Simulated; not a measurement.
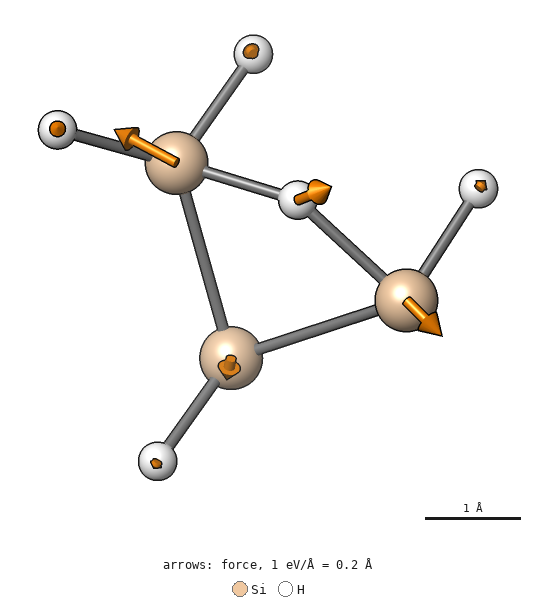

Starting geometry of Si3H5 (charge +1) with the computed forces as orange arrows. The picture is a ball-and-stick view, seen face on.

Level of theory: RKS PBE-D4/def2-SVP. (force threshold 0.03 eV/Å; at most 250 steps)

**Is this structure relaxed? If not, where do the atoms go?**

It isn't relaxed: the largest force vector, on a Si atom, is 4.15 eV/Å. The final displacements have little in common with the starting forces (cosine between the two patterns 0.12). The atom that moves furthest after the best rigid fit is an H atom (1.22 Å). By element the largest moves are H 1.22 Å, Si 0.32 Å. Among the contacts that change: H–Si 1.420 → 1.677 Å, H–Si 1.556 → 1.731 Å, Si–Si 2.219 → 2.342 Å, Si–Si 2.219 → 2.182 Å. Bond angles that change, for instance: Si–H–Si 147.2° → 102.0°, H–Si–H 131.6° → 102.6°, Si–Si–H 119.2° → 146.6°. After 13 accepted moves (15 points after the start) the energy has fallen by 47.9 kcal/mol. Largest force component: 3.2 eV/Å at the start, 0.012 eV/Å at the end. The line search rejected the trial steps at points 12, 14 of the run, counted from 0.

Time and hardware: the run behind this (8 atoms in its input) took 16 s of wall time on 2 threads of Arm Neoverse V2. Command: `dft run in.yaml --threads 2 --pin off --events-out ev --progress --plain --max-ram 4352MiB`. The host was shared, and the program was a development build.
